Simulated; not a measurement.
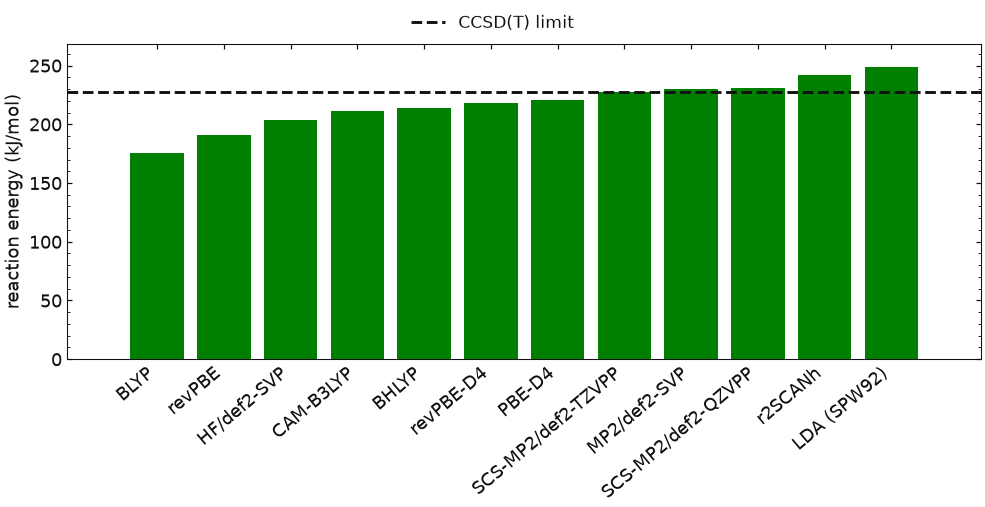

Electronic reaction energy of CH₈BFSi₂ (BC([SiH3])[SiH2]F) → CH₇BSi (BC[SiH3]) + SiHF (F[SiH]) [singlet] (SMILES in brackets) at several levels (functionals in def2-TZVPP unless a basis is named), isolated molecules at PBE0-D4 triple-zeta geometries, minima by their frequencies, no zero-point or thermal terms. The line is frozen-core CCSD(T) at the basis limit (MP2 extrapolated from triple and quadruple zeta, plus CCSD(T) less MP2 in a smaller set). No dispersion term is added to BLYP, revPBE, CAM-B3LYP, BHLYP and r2SCANh. The distance of HF/def2-SVP, SCS-MP2/def2-TZVPP, MP2/def2-SVP and SCS-MP2/def2-QZVPP to the limit includes basis error. The limit lies 6.0 kJ/mol from CCSD(T)/def2-TZVPP, so the line itself is uncertain by a part of that.

> Which level comes closest to the line (CCSD(T) limit), and which misses most?

Closest SCS-MP2/def2-TZVPP (227.4 kJ/mol), against 227.6 kJ/mol; farthest BLYP (175.8 kJ/mol).

> What range do the values span, the line included?

From 175.8 kJ/mol (BLYP) to 248.6 kJ/mol (LDA (SPW92)).

Caveats: one conformer of each flexible molecule.
